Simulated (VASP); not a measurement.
# ZnSe (110) against 4 partners, part 2 of 3

Wanted: valence and conduction offsets of GaAs, ZnS, CdSe and CdS on ZnSe (110), and what a better gap does to them.

VASP 6.6.1, plane waves and PAW; the level of theory is named at each step.

So far. Step 3 (Bulk band edges, LDA): The run ends at a pressure of 0.00 GPa.

## Step 6: Relax the partner on the substrate's cell, LDA

Level of this step: LDA; plane waves and PAW (Ga_d, As); invented cell (VASP).

One member in full, GaAs: held to the substrate's in-plane cell, its height is moved until the normal stress is near zero, five times at most.

This step took 4 runs, each at a new trial strain with the atoms of the one before; the last is shown.

Level: LDA; plane waves and PAW (Ga_d, As); cell typed or built by script.

System, named by how it was started: GaAs. The structure is orthorhombic, space group Imm2 (No. 44). Conventional cell: a = 3.940 Å, b = 3.980 Å, c = 5.571 Å, α = 90.00°, β = 90.00°, γ = 90.00°. Nearest to Ga lie 4 As at 2.42 Å. As has 4 Ga at 2.42 Å nearest. Farther neighbours are not listed.

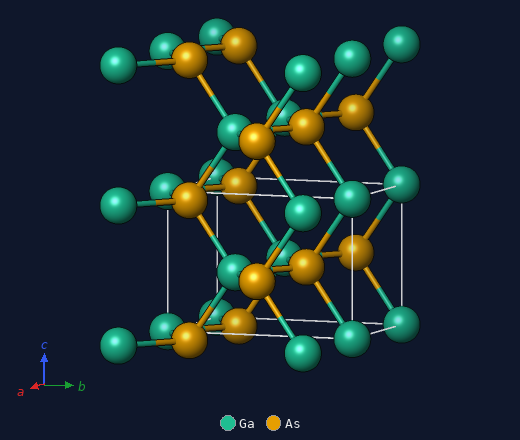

The cell at the end of this step (gallium teal, arsenic orange). 2×1×2 cells are drawn. Some periodic images of atoms are drawn too.

File INCAR:

```
SYSTEM = GaAs
PREC = Accurate
ENCUT = 420
EDIFF = 1E-07
NELM = 120
ISMEAR = 0
SIGMA = 0.02
LREAL = .FALSE.
ALGO = Normal
GGA = CA
NBANDS = 24
LASPH = .TRUE.
LORBIT = 11
LWAVE = .FALSE.
LCHARG = .FALSE.
KPAR = 4
IBRION = 1
NSW = 25
ISIF = 2
EDIFFG = -0.004
POTIM = 0.3
```

File POSCAR:

```
GaAs
1.0
    3.9403321600      0.0000000000      0.0000000000
    0.0000000000      5.5713423700      0.0000000000
    0.0000000000      0.0000000000      3.9802366600
Ga As
2 2
Direct
    0.0000000000      0.9992693796      0.0000000000
    0.5000000000      0.4992693796      0.5000000000
    0.5000000000      0.2507306204      0.0000000000
    0.0000000000      0.7507306204      0.5000000000
```

File KPOINTS:

```
Automatic mesh
0
Gamma
7 5 7
0 0 0
```

PAW data sets: Ga_d and As (LDA family, release 64).

Run with:

```
$ mpirun -np 4 vasp_std
```

Output:

```text
[banner, memory and clock lines left out]
running    4 mpi-ranks, on    1 nodes
[...]
LDA part: xc-table for (Slater(with rela. corr.)+CA(PZ))
 , standard interpolation
 POSCAR, INCAR and KPOINTS ok, starting setup
[...]
entering main loop
       N       E                     dE             d eps       ncg     rms          rms(c)
DAV:   1     0.213474970730E+03    0.21347E+03   -0.15810E+04  2384   0.190E+03
DAV:   2     0.279992971913E+01   -0.21068E+03   -0.20511E+03  2592   0.411E+02
DAV:   3    -0.191853481692E+02   -0.21985E+02   -0.21832E+02  2864   0.111E+02
DAV:   4    -0.197348637462E+02   -0.54952E+00   -0.54922E+00  2672   0.200E+01
[...]
DAV:  13    -0.192709981927E+02   -0.24681E-06   -0.36142E-06  2808   0.820E-03    0.596E-03
DAV:  14    -0.192709979014E+02    0.29131E-06   -0.96630E-07  2184   0.440E-03    0.642E-04
DAV:  15    -0.192709979067E+02   -0.53305E-08   -0.63834E-08  1552   0.145E-03
   1 F= -.19270998E+02 E0= -.19270998E+02  d E =-.192710E+02
 BRION: g(F)=  0.233E-06 g(S)=  0.000E+00
 reached required accuracy - stopping structural energy minimisation
```

It took 18 s on 4 MPI ranks of AMD EPYC 7R43, shared host; peak memory 0.67 GiB; 70 s of CPU time.

OUTCAR, selected parts (step 6):

```text
  Total        0.6473192      0.4313758     -0.0047991      0.0000000      0.0000000      0.0000000
  in kB       11.8693651      7.9097868     -0.0879970      0.0000000      0.0000000      0.0000000
  external PRESSURE =       6.5637183 kB  Pullay stress =       0.0000000 kB

 POSITION                                       TOTAL-FORCE (eV/Angst)
 -----------------------------------------------------------------------------------
      0.00000      5.56727      0.00000        -0.000000     -0.001417     -0.000000
      1.97017      2.78160      1.99012        -0.000000     -0.001417     -0.000000
      1.97017      1.39691      0.00000         0.000000      0.001417      0.000000
      0.00000      4.18258      1.99012        -0.000000      0.001417      0.000000
 -----------------------------------------------------------------------------------
    total drift:                                0.000000     -0.000335     -0.000002

  FREE ENERGIE OF THE ION-ELECTRON SYSTEM (eV)
  ---------------------------------------------------
  free  energy   TOTEN  =       -19.2709979067 eV

  energy  without entropy=      -19.2709979067  energy(sigma->0) =      -19.27099791

[... 1 part as in an earlier step ...]

[... 3 further parts left out ...]
[key lines of the parts left out:]
E-fermi :   4.2946
```

This run gave:

```
energy(sigma→0) of the program : -19.2710 eV
stress, compression positive   : xx, yy, zz 1.19, 0.79, -0.01 GPa
ionic steps                    : 1
```

## Step 7: Bulk band edges, LDA

A bulk run places the partner's levels against the mean potential at its cores.

Level: LDA; plane waves and PAW (Ga_d, As); cell typed or built by script.

File INCAR:

```
SYSTEM = GaAs
PREC = Accurate
ENCUT = 420
EDIFF = 1E-06
NELM = 100
ISMEAR = 0
SIGMA = 0.02
LREAL = .FALSE.
ALGO = Normal
GGA = CA
NBANDS = 23
LASPH = .TRUE.
LWAVE = .FALSE.
LCHARG = .FALSE.
KPAR = 4
```

POSCAR is that of step 6.

KPOINTS is that of step 6.

File KPOINTS_OPT:

```
Line mode
6
Line-mode
Reciprocal
  0.00000000  -0.35000000   0.00000000
  0.00000000  -0.05000000   0.00000000

  0.32500000   0.00000000   0.32500000
  0.49500000   0.00000000   0.49500000

  0.00000000   0.49500000   0.49500000
  0.49500000   0.49500000   0.00000000
```

Run with:

```
$ mpirun -np 4 vasp_std
```

Output:

```text
[... set-up lines as in an earlier step ...]
 entering main loop
       N       E                     dE             d eps       ncg     rms          rms(c)
DAV:   1     0.211050419833E+03    0.21105E+03   -0.15903E+04  2263   0.196E+03
DAV:   2     0.233357694721E+01   -0.20872E+03   -0.20389E+03  2446   0.412E+02
DAV:   3    -0.191812330813E+02   -0.21515E+02   -0.21293E+02  2677   0.114E+02
DAV:   4    -0.197355590164E+02   -0.55433E+00   -0.55394E+00  2720   0.205E+01
[...]
DAV:  11    -0.192710005697E+02   -0.13416E-04   -0.69191E-05  3364   0.907E-02    0.985E-03
DAV:  12    -0.192709979431E+02    0.26265E-05   -0.17510E-05  2689   0.495E-02    0.728E-03
DAV:  13    -0.192709982429E+02   -0.29974E-06   -0.45084E-06  2251   0.903E-03
   1 F= -.19270998E+02 E0= -.19270998E+02  d E =-.617815E-26
 Start KPOINTS_OPT (optional k-point list driver)
k-point batch [1-18\18]
       N       E                     dE             ncg
DAV:   1     0.207451243120E+04   -0.12815E+05      836
DAV:   2    -0.162511228865E+04   -0.36996E+04      926
DAV:   3    -0.201558661220E+04   -0.39047E+03      982
DAV:   4    -0.202642951180E+04   -0.10843E+02     1011
DAV:   5    -0.202665869619E+04   -0.22918E+00     1041
DAV:   6    -0.202666789005E+04   -0.91939E-02     1171
DAV:   7    -0.202666807820E+04   -0.18816E-03     1079
DAV:   8    -0.202666808242E+04   -0.42188E-05      836
DAV:   9    -0.202666808259E+04   -0.16388E-06      729
```

It took 19 s on 4 MPI ranks; peak memory 0.8 GiB; 74 s of CPU time.

From OUTCAR (step 7):

```text
  Total        0.6526366      0.4359001     -0.0007760      0.0000000      0.0000000      0.0000000
  in kB       11.9668658      7.9927450     -0.0142294      0.0000000      0.0000000      0.0000000
  external PRESSURE =       6.6484605 kB  Pullay stress =       0.0000000 kB

 POSITION                                       TOTAL-FORCE (eV/Angst)
 -----------------------------------------------------------------------------------
      0.00000      5.56727      0.00000        -0.000000     -0.001399      0.000000
      1.97017      2.78160      1.99012         0.000000     -0.001399      0.000000
      1.97017      1.39691      0.00000        -0.000000      0.001399     -0.000000
      0.00000      4.18258      1.99012        -0.000000      0.001399     -0.000000
 -----------------------------------------------------------------------------------
    total drift:                                0.000000     -0.000175     -0.000002

  FREE ENERGIE OF THE ION-ELECTRON SYSTEM (eV)
  ---------------------------------------------------
  free  energy   TOTEN  =       -19.2709982429 eV

  energy  without entropy=      -19.2709982429  energy(sigma->0) =      -19.27099824

[... 1 part as in an earlier step ...]

[... 2 further parts left out ...]
[key lines of the parts left out:]
E-fermi :   4.3015
```

This run gave:

```
energy(sigma→0) of the program : -19.2710 eV
stress, compression positive   : xx, yy, zz 1.20, 0.80, 0.00 GPa
```

The run ends at a pressure of 0.66 GPa, with forces up to 0.0014 eV/Å.

## Step 8: Bulk band edges, HSE06

At this level only the shift of the partner's edges against the mean potential of the cell is used.

Level: HSE06; plane waves and PAW (Ga_d, As); cell typed or built by script.

Changes to INCAR since step 7:

```diff
@@ -9,5 +9,9 @@
 ALGO = Normal
-GGA = CA
+LHFCALC = .TRUE.
+AEXX = 0.25
+GGA = PE
+HFSCREEN = 0.2
+LASPH = .TRUE.
 NBANDS = 23
-LASPH = .TRUE.
+PRECFOCK = Fast
 LWAVE = .FALSE.
```

POSCAR is that of step 7.

File KPOINTS:

```
Automatic mesh
0
Gamma
4 3 4
0 0 0
```

KPOINTS_OPT is that of step 7.

Run with:

```
$ mpirun -np 4 vasp_std
```

Output:

```text
[banner, memory and clock lines left out]
running    4 mpi-ranks, on    1 nodes
[...]
[... a notice as in an earlier step ...]

 LDA part: xc-table for (Slater+PW92), standard interpolation
 found WAVECAR, reading the header
 POSCAR, INCAR and KPOINTS ok, starting setup
[...]
reading WAVECAR
 the WAVECAR file was read successfully
 initial charge from wavefunction
 entering main loop
       N       E                     dE             d eps       ncg     rms          rms(c)
DAV:   1    -0.196700732213E+02   -0.19670E+02   -0.29146E+00  1210   0.279E+01    0.313E+00
DAV:   2    -0.196681736514E+02    0.18996E-02   -0.26642E-01  1074   0.589E+00    0.249E+00
DAV:   3    -0.196611486338E+02    0.70250E-02   -0.28377E-02  1200   0.219E+00    0.156E+00
DAV:   4    -0.196593810609E+02    0.17676E-02   -0.46286E-03  1089   0.703E-01    0.926E-01
[...]
DAV:   9    -0.196586586329E+02    0.46221E-05   -0.33197E-06   887   0.121E-02    0.518E-02
DAV:  10    -0.196586575677E+02    0.10652E-05   -0.11286E-06   729   0.736E-03    0.284E-02
DAV:  11    -0.196586574793E+02    0.88414E-07   -0.56574E-07   631   0.587E-03
   1 F= -.19658657E+02 E0= -.19658657E+02  d E =-.645404E-12
 Start KPOINTS_OPT (optional k-point list driver)
k-point batch [1-18\18]
       N       E                     dE             ncg
DAV:   1    -0.181257858832E+03   -0.12340E+05      828
DAV:   2    -0.479754410441E+04   -0.46163E+04      891
DAV:   3    -0.532594724077E+04   -0.52840E+03      947
DAV:   4    -0.535248414454E+04   -0.26537E+02     1017
[...]
DAV:   8    -0.535310211661E+04   -0.38779E-04      793
DAV:   9    -0.535310211890E+04   -0.22928E-05      711
DAV:  10    -0.535310211909E+04   -0.19096E-06      694
```

Wall time 9.1 min (4 MPI ranks); peak memory 1.2 GiB.

OUTCAR, selected parts (step 8):

```text
 POSITION                                       TOTAL-FORCE (eV/Angst)
 -----------------------------------------------------------------------------------
      0.00000      5.56727      0.00000         0.000000     -0.004531      0.000000
      1.97017      2.78160      1.99012         0.000000     -0.004531      0.000000
      1.97017      1.39691      0.00000         0.000000      0.004531      0.000000
      0.00000      4.18258      1.99012         0.000000      0.004531      0.000000
 -----------------------------------------------------------------------------------
    total drift:                                0.000018      0.000179      0.000006

  FREE ENERGIE OF THE ION-ELECTRON SYSTEM (eV)
  ---------------------------------------------------
  free  energy   TOTEN  =       -19.6586574793 eV

  energy  without entropy=      -19.6586574793  energy(sigma->0) =      -19.65865748

[... 1 part as in an earlier step ...]

[... 2 further parts left out ...]
[key lines of the parts left out:]
E-fermi :   4.1033
```

Numbers from this step:

| Item | Value |
| --- | --- |
| energy(sigma→0) of the program | -19.6587 eV |

## Step 9: Bulk band edges, HSE06 with spin-orbit coupling

At this level only the shift of the partner's edges against the mean potential of the cell is used.

Level: HSE06, spin-orbit coupling; plane waves and PAW (Ga_d, As); cell typed or built by script.

Changes to INCAR since step 8:

```diff
@@ -14,3 +14,7 @@
 LASPH = .TRUE.
-NBANDS = 23
+LNONCOLLINEAR = .TRUE.
+MAGMOM = 0 0 0 0 0 0 0 0 0 0 0 0
+NBANDS = 46
+GGA_COMPAT = .FALSE.
+LSORBIT = .TRUE.
 PRECFOCK = Fast
```

POSCAR is that of step 8.

KPOINTS is that of step 8.

KPOINTS_OPT is that of step 8.

Run with:

```
$ mpirun -np 4 vasp_ncl
```

Output:

```text
[... set-up lines as in an earlier step ...]
 entering main loop
       N       E                     dE             d eps       ncg     rms          rms(c)
DAV:   1    -0.196860146865E+02   -0.19686E+02   -0.27090E+00  3572   0.280E+01    0.163E+00
DAV:   2    -0.196999981363E+02   -0.13983E-01   -0.45481E-01  3352   0.683E+00    0.268E+00
DAV:   3    -0.196955357488E+02    0.44624E-02   -0.42734E-02  3442   0.232E+00    0.212E+00
DAV:   4    -0.196936252917E+02    0.19105E-02   -0.47376E-03  2946   0.743E-01    0.130E+00
[...]
DAV:   9    -0.196927571686E+02    0.60078E-05   -0.37150E-06  2468   0.130E-02    0.787E-02
DAV:  10    -0.196927557070E+02    0.14616E-05   -0.13966E-06  2468   0.846E-03    0.432E-02
DAV:  11    -0.196927555461E+02    0.16091E-06   -0.48620E-07  1950   0.682E-03
   1 F= -.19692756E+02 E0= -.19692756E+02  d E =-.496528E-14  mag=     0.0000     0.0000    -0.0000
 Start KPOINTS_OPT (optional k-point list driver)
k-point batch [1-18\18]
       N       E                     dE             ncg
DAV:   1     0.123543927954E+04   -0.10457E+05     1816
DAV:   2    -0.427092953495E+04   -0.55064E+04     1790
DAV:   3    -0.517362292001E+04   -0.90269E+03     1834
DAV:   4    -0.524964999645E+04   -0.76027E+02     1982
[...]
DAV:   8    -0.525291087368E+04   -0.14703E-03     1968
DAV:   9    -0.525291088081E+04   -0.71253E-05     1342
DAV:  10    -0.525291088127E+04   -0.46107E-06     1262
```

Wall time 74 min (4 MPI ranks); peak memory 2.8 GiB; 4.9 h of CPU time.

OUTCAR, selected parts (step 9):

```text
 POSITION                                       TOTAL-FORCE (eV/Angst)
 -----------------------------------------------------------------------------------
      0.00000      5.56727      0.00000        -0.000000     -0.004550      0.000000
      1.97017      2.78160      1.99012        -0.000000     -0.004550      0.000000
      1.97017      1.39691      0.00000        -0.000000      0.004550     -0.000000
      0.00000      4.18258      1.99012         0.000000      0.004550      0.000000
 -----------------------------------------------------------------------------------
    total drift:                                0.000001      0.000132     -0.000001

  FREE ENERGIE OF THE ION-ELECTRON SYSTEM (eV)
  ---------------------------------------------------
  free  energy   TOTEN  =       -19.6927555461 eV

  energy  without entropy=      -19.6927555461  energy(sigma->0) =      -19.69275555

[... 1 part as in an earlier step ...]

[... 2 further parts left out ...]
[key lines of the parts left out:]
E-fermi :   4.2308
```

Read from the output:

- energy(sigma→0) of the program: -19.6928 eV

(Part 2 of 3 ends here.)

[Lines on the potential files, build, host, timing and source positions are cut from VASP's logs without a mark.]

[Logs are printed without paths, hosts, clocks, repeated set-up lines and the standing remarks that a program may print on its own settings, such as how far it seeks lower states.]

[Hosts, paths, dates, database ids (printed as entryN), source tags and the programs' standing remarks are cut or masked in the printed files.]

[In band tables of VASP the shares of atoms and orbitals are scaled to a sum of 1 inside the atoms' spheres.]
